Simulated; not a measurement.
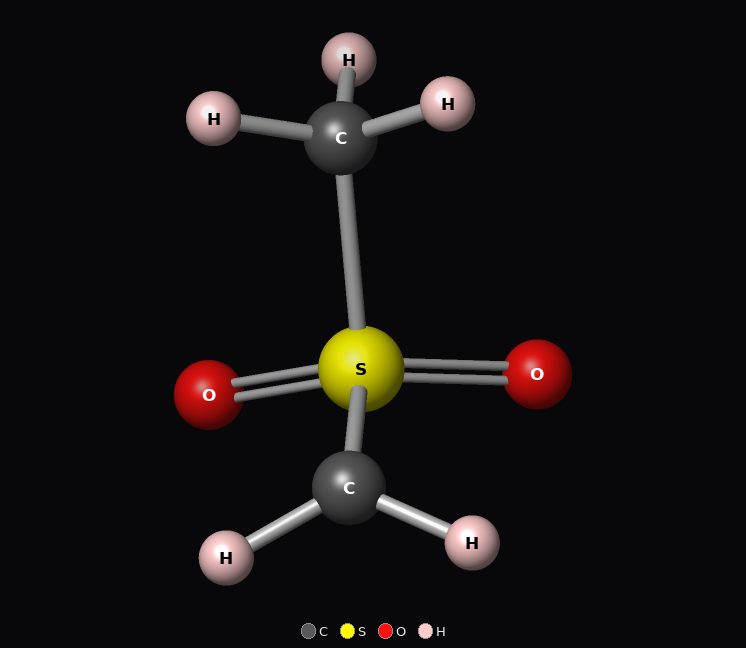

Starting geometry of the run.

The calculation was set up as follows.

```yaml
crystal:
  periodic: [false, false, false]
  atoms:
    - {symbol: C, position_ang: [-1.166480, 1.049532, -0.078959]}
    - {symbol: S, position_ang: [0.096300, 0.151493, -0.634812]}
    - {symbol: C, position_ang: [0.717124, -0.889622, 0.705520]}
    - {symbol: O, position_ang: [-0.320953, -0.848192, -1.620148]}
    - {symbol: O, position_ang: [1.270529, 0.969936, -0.944239]}
    - {symbol: H, position_ang: [-0.953678, 2.095003, 0.095805]}
    - {symbol: H, position_ang: [-2.145117, 0.735095, -0.413919]}
    - {symbol: H, position_ang: [-0.093206, -1.538470, 1.039129]}
    - {symbol: H, position_ang: [1.039962, -0.242058, 1.521239]}
    - {symbol: H, position_ang: [1.555521, -1.482718, 0.330383]}
basis:
  gaussian: {orbitals: def2-SVP}
total_charge: -1
magnetization: {spin_polarized: true, initial_magnetization: 0}
hamiltonian: {xc: {name: r2SCAN}, dispersion: d4}
md: {timestep: 1 fs, n_steps: 20, ensemble: nvt_langevin, temperature: 700, initial_velocities: maxwell_boltzmann, friction: 0.01, seed: 275}
```

Command:

```sh
dft run in.yaml --threads 2 --pin off --events-out ev --progress --plain --max-ram 32768MiB --backend cpu
```

Output (its end):

```
mean field -17070.20908134 eV, -627.3186131361 hartree, gradient 1.2e-5 eV, S^2 0.000000; 1 other end points of the search recorded, 0 dependent functions left out
the calculation of the forces begins
reference -17070.20909026 eV, -627.3186134638 hartree; 25, 25 occupied and 74, 74 virtual orbitals, 1097 factors
md step    20: t =    20.00 fs  T =   394.3 K  F+E_penalty+E_count = -17070.27087945 eV  E_kin = 0.509647 eV  (34 SCF iters, 3 dispersion substeps)
Total energy: -17070.27088837 eV, -627.3208845024 hartree
Atom 0 at    -1.259854     1.039555    -0.040307 Å, force     1.057492    -0.086348    -0.511903 eV/Å
Atom 1 at     0.144624     0.165113    -0.653633 Å, force    -0.479206     0.512223     1.370520 eV/Å
Atom 2 at     0.707662    -1.010765     0.865594 Å, force    -2.726034     2.065700    -0.406857 eV/Å
Atom 3 at    -0.179199    -0.855054    -1.662789 Å, force    -0.506868    -0.957447    -0.682938 eV/Å
Atom 4 at     1.307253     1.036199    -1.019281 Å, force    -0.016319    -0.224398     0.882412 eV/Å
Atom 5 at    -0.961070     2.125125    -0.100893 Å, force    -0.281587    -0.721840    -0.035097 eV/Å
Atom 6 at    -2.063066     0.767148    -0.759959 Å, force     0.207361     0.183101     0.178312 eV/Å
Atom 7 at     0.056998    -1.869994     0.904152 Å, force    -0.803463    -0.491848    -0.453639 eV/Å
Atom 8 at     0.516791    -0.486523     1.812155 Å, force     0.673532     0.286619    -0.061533 eV/Å
Atom 9 at     1.651557    -1.357493     0.640944 Å, force     2.875093    -0.565762    -0.279275 eV/Å
Dipole moment:     0.262778    -0.316652     0.227587 e Å
```

The calculation finished and met its thresholds.

Run time: the calculation behind this (10 atoms in its input) took 86 s of wall time on 2 threads of AMD EPYC 7R13. The host was shared, so the time is rough. The program was a development build.
